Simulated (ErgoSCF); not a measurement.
# One shape, several levels: AlHSCl (SMILES [SH][Al][Cl])

Wanted: a comparison of 3 runs (UHF/def2-SVP, USVWN5/STO-3G, UPBE0/def2-SVP) of AlHSCl. 

The calculation is run with ErgoSCF 3.8.

## (1) The system as given

AlHSCl has 4 atoms, charge 0, and is taken as a doublet. SMILES: `[SH][Al][Cl]`. The shape is that of a PBE0-D4/def2-TZVP optimisation.

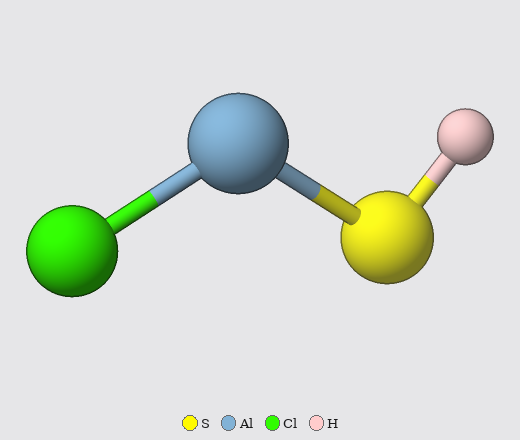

Viewed from a chosen angle; sulfur yellow, aluminium light blue, chlorine green, hydrogen pink.

## (2) A single-point energy at UHF/def2-SVP (run 1)

Contents of job.ego:

```
# AlClHS, HF
set_nthreads(1)
molecule_inline
S    0.83110155   1.86119126  -1.40727905
Al  -0.74474107  -0.99380697   1.15103218
Cl   0.42745605  -4.73829928   0.47432126
H   -0.40893673   3.75696451  -0.25624686
EOF
basis = "def2-SVP"
scf.output_mulliken_pop = 1
tmpdir = "."
scf.max_number_of_iterations = 120
scf.use_diagonalization = 1
spin_polarization = 1
run "HF"
```

The basis set def2-SVP is read from a file made from the Basis Set Exchange's data (not shown).

The run is started by

```bash
ergo < job.ego
```

Output:

```text
[...]
INSC SCF_general constructor, number of basis functions: 59
[...]
INSC Energy   1 =       -639.10360684016
[...]
INDE E_LUMO =          0.00911891789
[...]
INSC Energy  21 =      -1099.27628466503  ( diff     -0.000000000023419 )
[...]
RESC CONVERGED after  21 iterations.
RESC FINAL ENERGY:      -1099.27628466503
RESC FINAL <S2> =          0.75462219320
[...]
INSC SCF: dipole_moment_x [atomic units] =      -0.61559282
INSC SCF: dipole_moment_y [atomic units] =       0.61513670
INSC SCF: dipole_moment_z [atomic units] =       0.63813406
[...]
```

Wall time 18 s (1 thread of Arm Neoverse V2, shared host).

## (3) The energy at USVWN5/STO-3G (run 2)

Contents of input.xyz:

```xyz
4
AlClHS
S      0.439800     0.984900    -0.744700
Al    -0.394100    -0.525900     0.609100
Cl     0.226200    -2.507400     0.251000
H     -0.216400     1.988100    -0.135600
```

Contents of run.inp:

```
set_nthreads(1)
molecule "input.xyz"
XC.radint = 1e-11
tmpdir = "."
charge = 0
XC.sparse_mode = 0
basis = "STO-3G"
scf.max_number_of_iterations = 120
scf.output_mulliken_pop = 1
XC.angint = 41
scf.use_diagonalization = 1
spin_polarization = 1
run "SVWN5"
```

The basis set STO-3G is read from a file made from the Basis Set Exchange's data (not shown).

The run is started by

```bash
ergo run.inp
```

Output:

```text
[...]
INSC SCF_general constructor, number of basis functions: 28
[...]
INSC Energy   1 =      -1035.13115078064
[...]
INDE E_LUMO =         -0.00840936006
[...]
INSC Energy  25 =      -1085.11811335963  ( diff     -0.000000000005457 )
[...]
RESC CONVERGED after  25 iterations.
RESC FINAL ENERGY:      -1085.11811335963
RESC FINAL <S2> =          0.75150730114
[...]
INSC SCF: dipole_moment_x [atomic units] =      -0.73548467
INSC SCF: dipole_moment_y [atomic units] =       1.20237051
INSC SCF: dipole_moment_z [atomic units] =       0.66466268
[...]
```

It took 4.5 s on 1 thread of Arm Neoverse V2, shared host.

## (4) A single-point energy at UPBE0/def2-SVP (run 3)

input.xyz: that of step 3 with these lines changed.

```diff
@@ -1,3 +1,3 @@
 4
-AlClHS
+
 S      0.439800     0.984900    -0.744700
```

Contents of run.inp:

```
set_nthreads(1)
molecule "input.xyz"
basis = "def2-SVP"
XC.sparse_mode = 0
spin_polarization = 1
scf.output_mulliken_pop = 1
XC.angint = 41
tmpdir = "."
scf.use_diagonalization = 1
scf.max_number_of_iterations = 120
XC.radint = 1e-11
run "PBE0"
```

The basis set def2-SVP is read from a file made from the Basis Set Exchange's data (not shown).

The run is started by

```bash
ergo run.inp
```

Output:

```text
[...]
INDF Weighted mixed functional:
[...]
INSC Energy   1 =       -649.58932462535
[...]
INDE E_LUMO =         -0.11328370233
[...]
INSC Energy  19 =      -1100.74740991797  ( diff     -0.000000000001364 )
[...]
RESC CONVERGED after  19 iterations.
RESC FINAL ENERGY:      -1100.74740991797
RESC FINAL <S2> =          0.75242460936
[...]
INSC SCF: dipole_moment_x [atomic units] =      -0.48891091
INSC SCF: dipole_moment_y [atomic units] =       0.60492381
INSC SCF: dipole_moment_z [atomic units] =       0.48260048
[...]
```

It took 22 s on 1 thread of Arm Neoverse V2, shared host.

## (5) All runs side by side

```
run           level  integration grid  radint   energy (Eh)  dipole moment (D)   ⟨S²⟩  wall time
  1    UHF/def2-SVP                 –       –  -1099.276285               2.74  0.755       18 s
  2   USVWN5/STO-3G             Turbo   1e-11  -1085.118113               3.96  0.752      4.5 s
  3  UPBE0/def2-SVP             Turbo   1e-11  -1100.747410               2.33  0.752       22 s
```

## (6) What came out

```
            quantity           value
 run 3: total energy  -1100.74741 Eh
run 3: dipole moment          2.33 D
         run 3: ⟨S²⟩           0.752
```

In words: The dipole moment (its size) runs from 2.33 D (UPBE0/def2-SVP) to 3.96 D (USVWN5/STO-3G). The two ends differ in method and basis. Totals of different functionals can't be ranked against each other. In run 2 the basis is minimal, so the values are rough. All runs together took 44 s, the longest 22 s.
